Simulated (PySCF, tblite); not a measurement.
# CH₄B₂F₄Si: geometry, infrared bands and NMR shifts

What infrared bands and NMR shifts should CH₄B₂F₄Si (`B[Si@@H](BF)C(F)(F)F`) show?

Computed with tblite 0.8.0 and PySCF 2.14.0, with density-fitted response routines of our own, on a single molecule in the gas phase. Atoms count from 0, in the outputs and in this text.

**1. The molecule as given**

12 atoms, charge 0, multiplicity 1; geometry from: force field or distance geometry start.

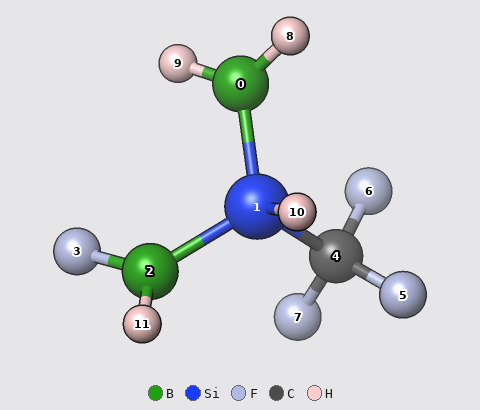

The starting geometry (boron green, silicon blue, fluorine light blue, carbon dark grey, hydrogen pink), atoms numbered.

**2. Optimising the geometry with GFN2-xTB**

Job settings and geometry (Å):

```
{"job": {"kind": "relax", "xc": "GFN2-xTB", "basis": "xTB"}, "charge": 0, "multiplicity": 1}
B     -0.685300     1.800400    -0.124700
Si    -0.051600     0.061700     0.432400
B     -1.365600    -1.331500     0.247600
F     -2.292900    -1.352600    -0.871000
C      1.553500    -0.376700    -0.391400
F      2.506300    -0.659600     0.546500
F      1.962600     0.697900    -1.163100
F      1.427400    -1.449200    -1.231300
H     -0.272500     2.722800     0.463100
H     -1.526300     1.833700    -0.948400
H      0.225200     0.174700     1.887400
H     -1.479600    -2.122200     1.127000
```

The run is started by

```
$ OMP_NUM_THREADS=1 python probes_run.py task.json out
```

One launch serves the whole session: the jobs run in the order shown.

The program printed:

```text
step      E/eV     max force
  0    -742.31292    3.588
  1    -742.70034    1.802
  2    -742.80171    2.409
  3    -742.87392    0.728
  4    -742.94264    0.806
  5    -742.98244    0.692
  6    -743.02039    0.578
  7    -743.05526    0.441
  8    -743.07633    0.297
  9    -743.08365    0.171
 10    -743.08649    0.152
 11    -743.08968    0.144
 12    -743.09263    0.152
 13    -743.09480    0.167
 14    -743.09637    0.142
 15    -743.09807    0.118
 16    -743.10020    0.160
 17    -743.10265    0.167
 18    -743.10486    0.131
 19    -743.10656    0.100
 20    -743.10795    0.092
 21    -743.10917    0.105
 22    -743.11041    0.124
 23    -743.11175    0.106
 24    -743.11313    0.105
 25    -743.11453    0.113
 26    -743.11610    0.136
 27    -743.11809    0.163
 28    -743.12065    0.147
 29    -743.12338    0.137
 30    -743.12557    0.116
 31    -743.12728    0.132
 32    -743.12860    0.136
 33    -743.12944    0.091
 34    -743.12995    0.046
 35    -743.13024    0.036
 36    -743.13047    0.043
 37    -743.13079    0.049
 38    -743.13128    0.070
 39    -743.13202    0.080
 40    -743.13290    0.082
 41    -743.13378    0.079
 42    -743.13459    0.090
 43    -743.13537    0.105
 44    -743.13632    0.099
 45    -743.13839    0.090
 46    -743.14034    0.101
 47    -743.14320    0.133
 48    -743.14660    0.176
 49    -743.15130    0.191
 50    -743.15325    0.286
 51    -743.15012    0.447
 52    -743.15812    0.088
 53    -743.15927    0.090
 54    -743.16082    0.220
 55    -743.16228    0.091
 56    -743.16327    0.075
 57    -743.16652    0.105
 58    -743.16788    0.149
 59    -743.16985    0.173
 60    -743.17187    0.179
 61    -743.17330    0.155
 62    -743.16873    0.439
 63    -743.17597    0.063
 64    -743.17703    0.072
 65    -743.17525    0.399
 66    -743.17996    0.056
 67    -743.18116    0.048
 68    -743.17603    0.427
 69    -743.18265    0.046
 70    -743.18341    0.047
 71    -743.18341    0.211
 72    -743.18485    0.054
 73    -743.18531    0.054
 74    -743.18639    0.094
 75    -743.18709    0.050
 76    -743.18798    0.085
 77    -743.18857    0.091
 78    -743.18925    0.071
 79    -743.18993    0.086
 80    -743.19087    0.120
 81    -743.19173    0.129
 82    -743.19252    0.135
 83    -743.19343    0.095
 84    -743.19442    0.061
 85    -743.19524    0.048
 86    -743.19562    0.051
 87    -743.19596    0.044
 88    -743.19625    0.044
 89    -743.19676    0.057
 90    -743.19776    0.081
 91    -743.19922    0.117
 92    -743.20089    0.158
 93    -743.20270    0.135
 94    -743.20371    0.121
 95    -743.20351    0.108
 96    -743.20465    0.073
 97    -743.20499    0.051
 98    -743.20564    0.074
 99    -743.20644    0.070
100    -743.20735    0.067
101    -743.20810    0.079
102    -743.20868    0.062
103    -743.20936    0.081
104    -743.20999    0.063
105    -743.21072    0.080
106    -743.21135    0.089
107    -743.21243    0.113
108    -743.21335    0.094
109    -743.21435    0.109
110    -743.21572    0.149
111    -743.20922    0.547
112    -743.21847    0.104
113    -743.22014    0.092
114    -743.21685    0.594
115    -743.22486    0.094
116    -743.22718    0.079
117    -743.21919    0.755
118    -743.23017    0.070
119    -743.23172    0.088
120    -743.22934    0.450
121    -743.23429    0.092
122    -743.23511    0.085
123    -743.23610    0.145
124    -743.23647    0.063
125    -743.23679    0.020
126    -743.23697    0.029
127    -743.23722    0.045
128    -743.23746    0.042
129    -743.23765    0.097
130    -743.23786    0.040
131    -743.23809    0.030
132    -743.23863    0.060
133    -743.23896    0.082
134    -743.23958    0.062
135    -743.23974    0.127
136    -743.24006    0.038
137    -743.24015    0.022
138    -743.24028    0.037
139    -743.24037    0.048
140    -743.24064    0.059
141    -743.24100    0.052
142    -743.24156    0.059
143    -743.24218    0.069
144    -743.24219    0.174
145    -743.22067    1.100
146    -743.24349    0.169
147    -743.24375    0.162
148    -743.24456    0.045
149    -743.24474    0.035
150    -743.24499    0.027
151    -743.24522    0.026
152    -743.24531    0.025
153    -743.24544    0.030
154    -743.24556    0.028
155    -743.24565    0.025
156    -743.24577    0.030
157    -743.24591    0.034
158    -743.24608    0.033
159    -743.24631    0.031
160    -743.24663    0.051
161    -743.24701    0.053
162    -743.24725    0.106
163    -743.24747    0.101
164    -743.24800    0.047
165    -743.24829    0.038
166    -743.24859    0.050
167    -743.24876    0.037
168    -743.24893    0.031
169    -743.24904    0.020
170    -743.24914    0.030
171    -743.24928    0.027
172    -743.24940    0.026
173    -743.24949    0.041
174    -743.24947    0.038
175    -743.24966    0.038
176    -743.24975    0.042
177    -743.25003    0.043
178    -743.25018    0.039
179    -743.25064    0.045
180    -743.25116    0.042
181    -743.25175    0.054
182    -743.25175    0.090
183    -743.25209    0.035
184    -743.25215    0.030
185    -743.25228    0.012
186    -743.25230    0.009
```

Step by step: (not every step is listed)

| step | energy from step 0 (eV) | largest force (eV/Å) |
| --- | --- | --- |
| 0 | 0.0000 | 3.5879 |
| 1 | -0.3874 | 1.8019 |
| 2 | -0.4888 | 2.4095 |
| 3 | -0.5610 | 0.7281 |
| 4 | -0.6297 | 0.8057 |
| 5 | -0.6695 | 0.6921 |
| 6 | -0.7075 | 0.5784 |
| 7 | -0.7423 | 0.4406 |
| 8 | -0.7634 | 0.2965 |
| 25 | -0.8016 | 0.1129 |
| 42 | -0.8217 | 0.0902 |
| 59 | -0.8569 | 0.1727 |
| 76 | -0.8751 | 0.0850 |
| 93 | -0.8898 | 0.1353 |
| 110 | -0.9028 | 0.1488 |
| 127 | -0.9243 | 0.0446 |
| 144 | -0.9293 | 0.1744 |
| 161 | -0.9341 | 0.0533 |
| 178 | -0.9373 | 0.0389 |
| 181 | -0.9388 | 0.0543 |
| 182 | -0.9388 | 0.0904 |
| 183 | -0.9392 | 0.0346 |
| 184 | -0.9392 | 0.0296 |
| 185 | -0.9394 | 0.0116 |
| 186 | -0.9394 | 0.0087 |

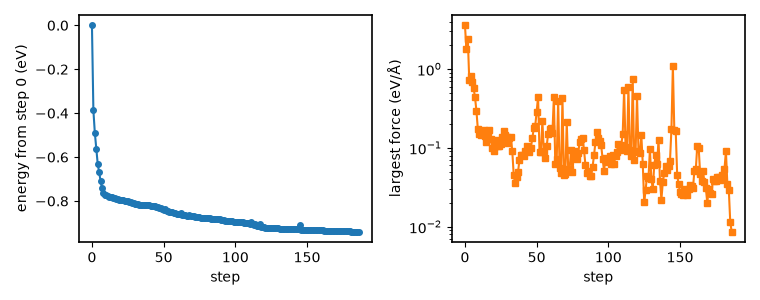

Energy and force, step by step.

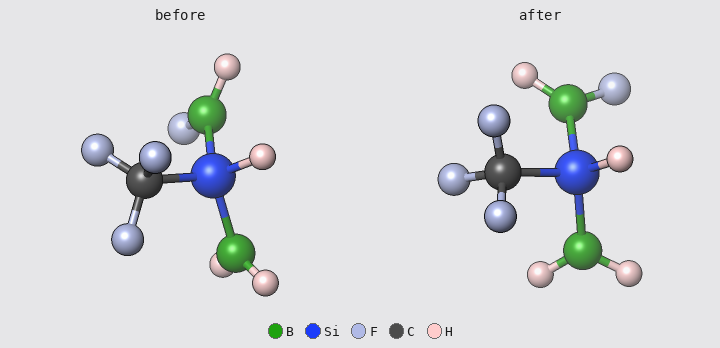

Before and after, at one scale.

Distances of close pairs at the start and the end, largest changes first:

| bond | before (Å) | after (Å) | change (Å) |
| --- | --- | --- | --- |
| B2–F3 | 1.453 | 1.313 | -0.140 |
| Si1–C4 | 1.857 | 1.972 | +0.115 |
| Si1–B2 | 1.924 | 1.992 | +0.068 |
| C4–F6 | 1.385 | 1.350 | -0.035 |
| B0–Si1 | 1.933 | 1.958 | +0.025 |
| C4–F5 | 1.367 | 1.350 | -0.017 |
| C4–F7 | 1.368 | 1.354 | -0.014 |
| B2–H11 | 1.188 | 1.176 | -0.012 |

The final coordinates are the input of the step that follows.

**3. Harmonic vibrations with GFN2-xTB**

Job settings and geometry (Å):

```
{"job": {"kind": "ir", "xc": "GFN2-xTB", "basis": "xTB"}, "charge": 0, "multiplicity": 1}
B     -0.760948     1.800255    -0.399057
Si    -0.127587     0.210708     0.552237
B     -1.344235    -1.361648     0.428401
F     -2.485588    -1.306740     1.074915
C      1.543226    -0.370564    -0.318440
F      2.106770    -1.451831     0.260792
F      2.501238     0.580065    -0.339402
F      1.331867    -0.711554    -1.611192
H     -1.299601     2.668569     0.167129
H     -0.673678     1.888026    -1.561756
H      0.394262     0.393761     1.925607
H     -1.184527    -2.339733    -0.205262
```

The program printed:

```text
mode    cm-1     km/mol
  1      28.0      0.84
  2      41.0      3.01
  3      73.0      3.07
  4      94.1      0.37
  5     112.9      1.46
  6     149.0      0.72
  7     225.6      3.15
  8     232.0      5.53
  9     252.3      8.04
 10     395.2     54.68
 11     455.6      6.20
 12     458.0      3.72
 13     495.6     34.33
 14     597.1      3.04
 15     634.5     16.78
 16     645.0     13.99
 17     674.7     47.67
 18     689.6     23.28
 19     708.7     98.60
 20     745.7     39.47
 21    1012.6    170.74
 22    1018.3    186.71
 23    1054.0     92.28
 24    1121.7    127.01
 25    1165.9     36.51
 26    1261.6    280.22
 27    2147.5    261.03
 28    2598.9     84.53
 29    2649.2     31.75
 30    2689.2     64.68
```

Which atoms move in the most intense modes:

| cm⁻¹ | km/mol | atoms |
| --- | --- | --- |
| 709 | 98.6 | H10 45 %, Si1 19 %, H8 14 %, B0 13 % |
| 1013 | 170.7 | C4 71 %, F7 20 % |
| 1018 | 186.7 | C4 71 %, F5 14 %, F6 14 % |
| 1054 | 92.3 | H11 79 %, F3 10 % |
| 1122 | 127.0 | C4 70 %, F5 10 % |
| 1262 | 280.2 | B2 66 %, F3 30 % |
| 2148 | 261.0 | H10 97 % |
| 2599 | 84.5 | H11 92 % |

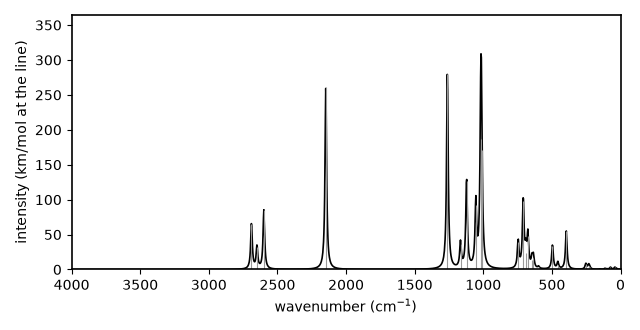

The infrared spectrum from these modes, unscaled. Lines are broadened to a width of 14 cm⁻¹ (Lorentzian).

**4. NMR shieldings: PBE0/pcSseg-1**

Settings changed since step 3:

```diff
@@ -1,2 +1,2 @@
-{"job": {"kind": "ir", "xc": "GFN2-xTB", "basis": "xTB"}, "charge": 0, "multiplicity": 1}
+{"job": {"kind": "nmr", "xc": "PBE0", "basis": "pcSseg-1"}, "charge": 0, "multiplicity": 1}
 B     -0.760948     1.800255    -0.399057
```

Method: GIAO PBE0/pcSseg-1 NMR shielding, non-relativistic, gas phase.

The program printed:

```text
coarse grid: 11712 points
cycle   1  E = -778.1947371840  dE =  8.248e-01  |g| = 9.169e-01  |ddm| = 3.023e+00
cycle   2  E = -778.0102199986  dE =  1.845e-01  |g| = 1.451e+00  |ddm| = 1.239e+00
cycle   3  E = -778.3339092930  dE = -3.237e-01  |g| = 5.667e-02  |ddm| = 8.147e-01
cycle   4  E = -778.3341462937  dE = -2.370e-04  |g| = 4.947e-02  |ddm| = 8.411e-02
cycle   5  E = -778.3344982453  dE = -3.520e-04  |g| = 6.820e-03  |ddm| = 3.480e-02
cycle   6  E = -778.3345068144  dE = -8.569e-06  |g| = 1.169e-03  |ddm| = 7.141e-03
final grid: 113456 points
cycle   7  E = -778.4032769818  dE = -6.375e-05  |g| = 5.731e-03  |ddm| = 2.148e-02
cycle   8  E = -778.4032748096  dE =  2.172e-06  |g| = 7.396e-03  |ddm| = 8.721e-03
cycle   9  E = -778.4032836054  dE = -8.796e-06  |g| = 7.027e-04  |ddm| = 4.050e-03
cycle  10  E = -778.4032837127  dE = -1.073e-07  |g| = 1.762e-04  |ddm| = 8.576e-04
cycle  11  E = -778.4032837196  dE = -6.917e-09  |g| = 5.444e-05  |ddm| = 2.448e-04
cycle  12  E = -778.4032837201  dE = -4.716e-10  |g| = 2.190e-05  |ddm| = 5.428e-05
converged SCF energy = -778.4032837201

GIAO shielding tensors (ppm)
atom      isotropic    diamagn.    paramagn.     s11        s22        s33       span
  0 B      -15.093     196.405    -211.498   -134.210    -62.894    151.824    286.034
  1 Si     411.257     881.456    -470.199    368.950    417.960    446.861     77.911
  2 B       27.076     192.107    -165.032    -56.797     53.124     84.899    141.696
  3 F       88.302     464.769    -376.467   -195.015    -77.701    537.623    732.638
  4 C       43.707     248.958    -205.251     36.812     40.922     53.385     16.573
  5 F      230.259     473.685    -243.426    136.873    230.761    323.144    186.271
  6 F      229.624     473.726    -244.103    135.424    226.917    326.531    191.108
  7 F      235.527     475.593    -240.065    133.979    248.081    324.522    190.543
  8 H       21.162      29.146      -7.985      8.791     26.483     28.211     19.420
  9 H       20.950      29.314      -8.364      7.228     27.246     28.376     21.148
 10 H       27.310      28.562      -1.252     23.455     26.750     31.725      8.270
 11 H       25.005      28.856      -3.851     22.383     24.093     28.537      6.154
```

Wall time 26 s (1 thread of Arm Neoverse V1, shared host); peak memory 0.73 GiB.

The references, computed at this level on geometries of the same kind, shield at (ppm): 1H TMS 31.72, 13C TMS 186.9, 29Si TMS 349.2, 19F CFCl3 170.9, 11B BF3·OEt2 100.1. Their shielding less the atom's gives the shift. The references are single molecules in the gas phase, so shifts against H2O, NH3, PH3, H3PO4 or CFCl3 are not on the usual liquid scales and can be off by tens of ppm. Atoms listed in one row are averaged.

| atoms | environment | σ (ppm) | δ (ppm) | δ scaled to CDCl3 |
| --- | --- | --- | --- | --- |
| C4 | CF3 carbon | 43.7 | 143.2 | 137.9 |
| H8, H9 | hydrogen on a boron bonded to Si | 21.06 | 10.66 | – |
| H11 | hydrogen on a boron bonded to F, Si | 25.00 | 6.71 | – |
| H10 | hydrogen on a silicon bonded to C, 2 B | 27.31 | 4.41 | – |
| B0 | boron bonded to Si, 2 H | -15.1 | 115.2 | – |
| B2 | boron bonded to F, Si, H | 27.1 | 73.0 | – |
| Si1 | silicon bonded to C, 2 B, H | 411.3 | -62.1 | – |
| F3 | fluorine bonded to B | 88.3 | 82.6 | – |
| F5, F6, F7 | fluorine of a CF3 group | 231.8 | -60.9 | – |

The scaled column applies a straight-line fit of computed shieldings to shifts measured in CDCl3, and one for carbons that bear F (root-mean-square error 0.16 ppm for H, 1.9 ppm for C).

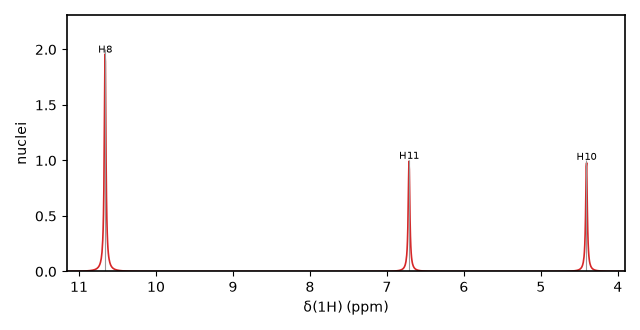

1H lines at the computed shifts, without couplings. Lines are broadened to a width of 0.03 ppm (Lorentzian).

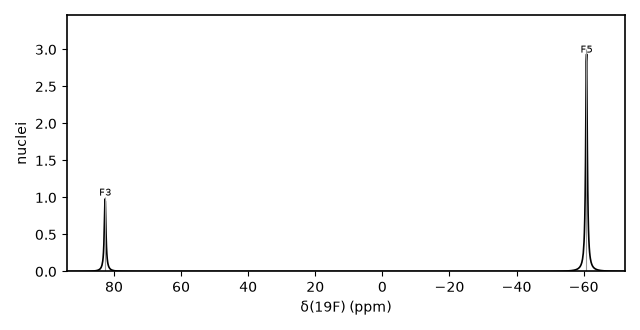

19F lines at the computed shifts, without couplings. Lines are broadened to a width of 0.57 ppm (Lorentzian).

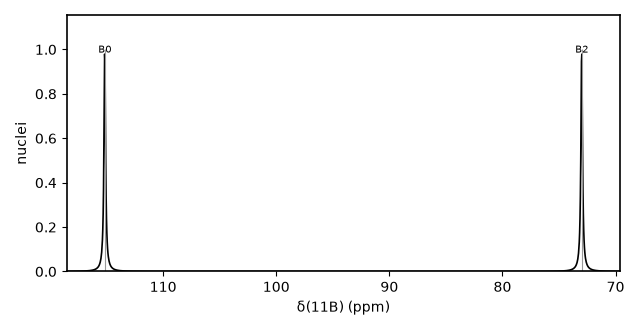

11B lines at the computed shifts, without couplings. Lines are broadened to a width of 0.17 ppm (Lorentzian).

The run also stored atomic charges by several schemes (e):

| atoms | Mulliken | IAO | Hirshfeld | ESP fit |
| --- | --- | --- | --- | --- |
| B0 | -0.14 | -0.18 | 0.10 | 0.38 |
| Si1 | 0.26 | 0.52 | 0.20 | -0.14 |
| B2 | 0.32 | 0.21 | 0.18 | 0.53 |
| F3 | -0.26 | -0.28 | -0.11 | -0.24 |
| C4 | 0.53 | 0.57 | 0.17 | 0.47 |
| F5, F6, F7 | -0.28 | -0.29 | -0.11 | -0.20 |

ESP fit charges:

| atom | value (e) |
| --- | --- |
| B0 | 0.38 |
| Si1 | -0.14 |
| B2 | 0.53 |
| F3 | -0.24 |
| C4 | 0.47 |
| F5 | -0.20 |
| F6 | -0.18 |
| F7 | -0.22 |
| H8 | -0.12 |
| H9 | -0.13 |
| H10 | -0.02 |
| H11 | -0.15 |

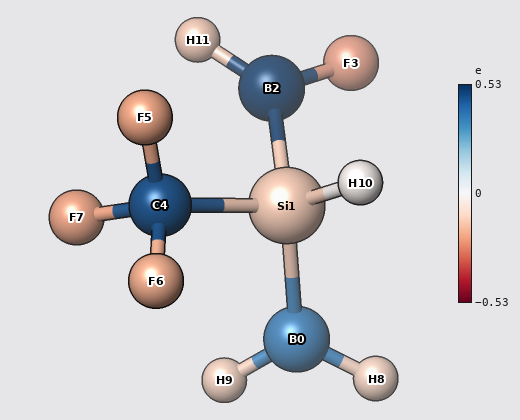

ESP fit charges, as colours on the atoms.

Mayer bond orders: B0–Si1 0.99, Si1–B2 0.92, B2–F3 1.15, Si1–C4 0.78, C4–F5 0.96, C4–F6 0.96, C4–F7 0.94.

Orbitals, density, ELF and potential are computed afterwards from the orbital file.

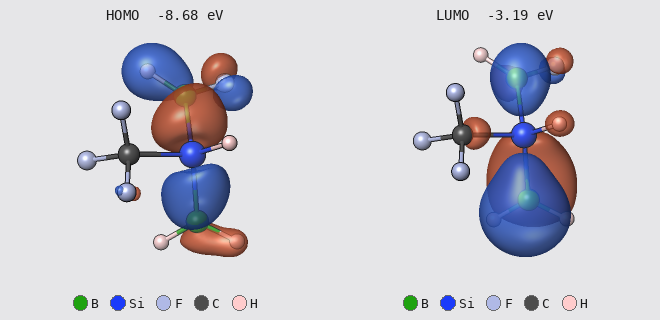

Frontier orbitals at PBE0/pcSseg-1; each surface holds 70 % of the orbital's density, blue and red mark the sign.

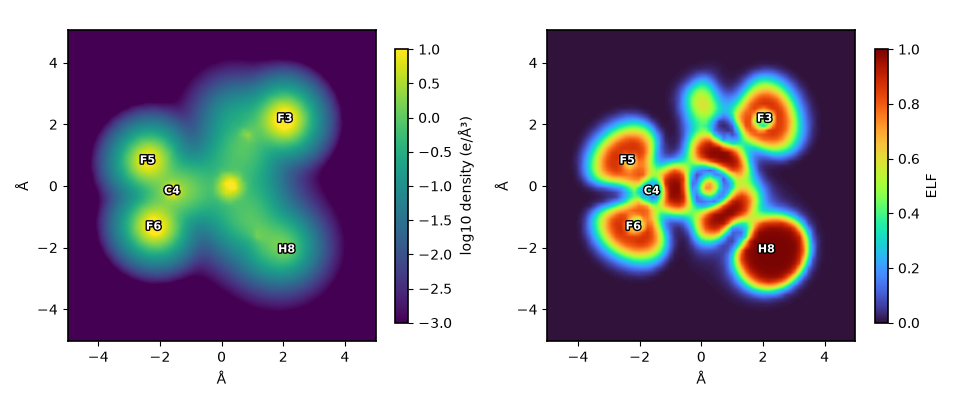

Density (left) and ELF (right) in a plane through or near 5 of the atoms.

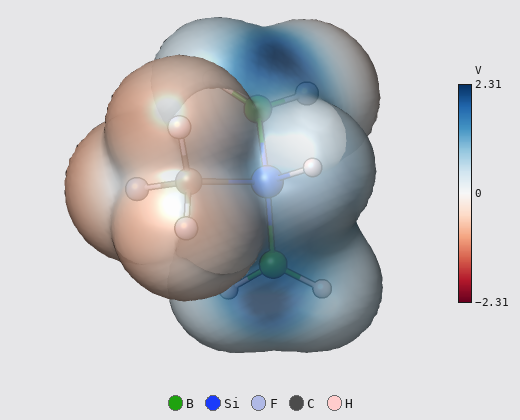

Electrostatic potential on the surface of density 0.002 e/bohr³; red is low, blue high. It runs from -0.73 V near F7 to 2.31 V near B0.

**5. Summary of results**

```
                                                                 quantity                  value
                                strongest single infrared mode (GFN2-xTB)  1262 cm⁻¹, 280 km/mol
                                             zero-point energy (GFN2-xTB)          34.9 kcal/mol
                                   13C shifts against TMS (PBE0/pcSseg-1)              143.2 ppm
   1H shifts against TMS (PBE0/pcSseg-1, means over atoms taken as alike)  10.66, 6.71, 4.41 ppm
                              11B shifts against BF3·OEt2 (PBE0/pcSseg-1)        115.2, 73.0 ppm
                                  29Si shifts against TMS (PBE0/pcSseg-1)              -62.1 ppm
19F shifts against CFCl3 (PBE0/pcSseg-1, means over atoms taken as alike)        82.6, -60.9 ppm
                                    surface potential, least and greatest     -0.73 V and 2.31 V
```

The optimisation took 186 steps and gained 0.939 eV; among the close pairs (by a distance rule), B2–F3 changed most, from 1.453 to 1.313 Å. All 30 modes are real, so the xTB geometry is a minimum. The strongest single mode, at 1262 cm⁻¹, moves mainly B2. GFN2-xTB is a fitted tight-binding method: band positions and strengths are rough. Its intensities can rank the bands wrongly. At PBE0/pcSseg-1: The largest span, 733 ppm, is at F3, where the paramagnetic term is -376 ppm. By nearest atom (PBE0/pcSseg-1), the HOMO sits on Si1 23 %; B2 22 % and the LUMO on B0 48 %; B2 12 %.
